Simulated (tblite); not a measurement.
**Dissociation calculation, with input and output: C4H10Ge**

The run: dissociation calculation of C4H10Ge. Method and program: GFN2-xTB, U-SCC (tblite 0.8.0).

The geometry comes from this level: GFN2-xTB.

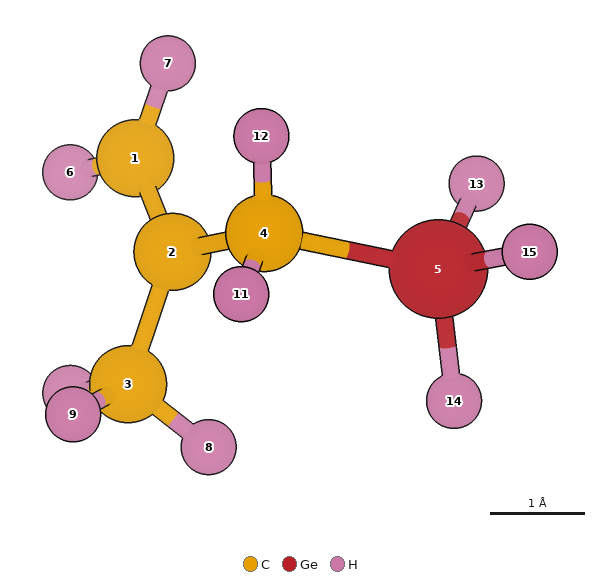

**Figure 1.** The structure as given in the input (ball-and-stick view, seen at a tilt; atoms are numbered from 1 in the order of the input). Sticks mark near contacts.

The input (job.py)
```python
import json
import numpy as np
from tblite.interface import Calculator
from tblite.interface import symbols_to_numbers

symbols = list(map(str, np.loadtxt("start.xyz", skiprows=2, usecols=0, dtype=str, ndmin=1)))
numbers = np.array(symbols_to_numbers(symbols))
positions = np.loadtxt("start.xyz", skiprows=2, usecols=(1, 2, 3), ndmin=2) / 0.52917721

def run(atoms, charge, uhf):
    xtb = Calculator("GFN2-xTB", numbers[atoms], positions[atoms], charge=charge, uhf=uhf)
    xtb.set("verbosity", 0)
    xtb.add("spin-polarization", 1.0)
    return xtb.singlepoint()

sp = run(list(range(len(numbers))), 0, 0)
a, b = [0, 1, 2, 3, 4, 5, 6, 7, 8, 9, 11, 12, 13, 14], [10]  # atoms on either side of the bond
channels = [[0, 1, 0, 1], [1, 0, -1, 0]]  # charge and unpaired electrons of a, then of b
print(f"whole molecule: E = {sp.get('energy'):.8f} Eh")
print("fragment a:", " ".join(symbols[i] for i in a), "  fragment b:", " ".join(symbols[i] for i in b))
de = []
for qa, na, qb, nb in channels:
    ea, eb = run(a, qa, na).get("energy"), run(b, qb, nb).get("energy")
    de.append(float(ea + eb - sp.get("energy")))
    print(f"a({qa:+d}, {na}) + b({qb:+d}, {nb}): E(a) = {ea:.6f}, E(b) = {eb:.6f} Eh, snapping energy {de[-1] * 627.5095:.3f} kcal/mol")
out = {k: np.asarray(sp.get(k)).tolist() for k in ("energy", "gradient", "charges", "dipole", "orbital-energies", "orbital-occupations")}
out.update(symbols=symbols, positions=(positions * 0.529177210903).tolist(), snap=de)
json.dump(out, open("results.json", "w"))
```

File start.xyz
```
15

C     -0.328170     0.745700     1.735690
C     -0.542480     0.077730     0.612660
C     -1.727130     0.334990    -0.265570
C      0.402570    -0.969500     0.117530
Ge     1.708650    -0.215470    -1.166580
H     -1.003010     1.510060     2.081710
H      0.527970     0.545380     2.358740
H     -1.395630     0.537870    -1.284940
H     -2.371750    -0.544050    -0.295280
H     -2.307740     1.180490     0.092740
H     -0.145950    -1.777330    -0.370420
H      0.964460    -1.400020     0.947960
H      2.529900     0.855380    -0.526540
H      1.047780     0.392300    -2.363940
H      2.640520    -1.273510    -1.673740
```

Run on 1 thread of Intel Xeon @ 2.50GHz (Skylake/Cascade Lake), 189 GiB of memory available, shared host.

Run as:
```bash
python job.py
```

What the program printed
```
whole molecule: E = -15.54773540 Eh
fragment a: C C C C Ge H H H H H H H H H   fragment b: H
a(+0, 1) + b(+0, 1): E(a) = -14.960266, E(b) = -0.429295 Eh, snapping energy 99.256 kcal/mol
a(+1, 0) + b(-1, 0): E(a) = -14.490133, E(b) = -0.610747 Eh, snapping energy 280.406 kcal/mol
```

Results in brief

| quantity | value |
| --- | --- |
| outcome | converged |
| total energy | −15.547735 hartree |
| basis functions | 35 |
| largest force | 0.012 eV/Å |
| HOMO | −10.34 eV |
| LUMO | −5.35 eV |
| dipole moment | 0.97 D |
| wall time | 1.7 s |
| peak memory | 0.07 GiB |
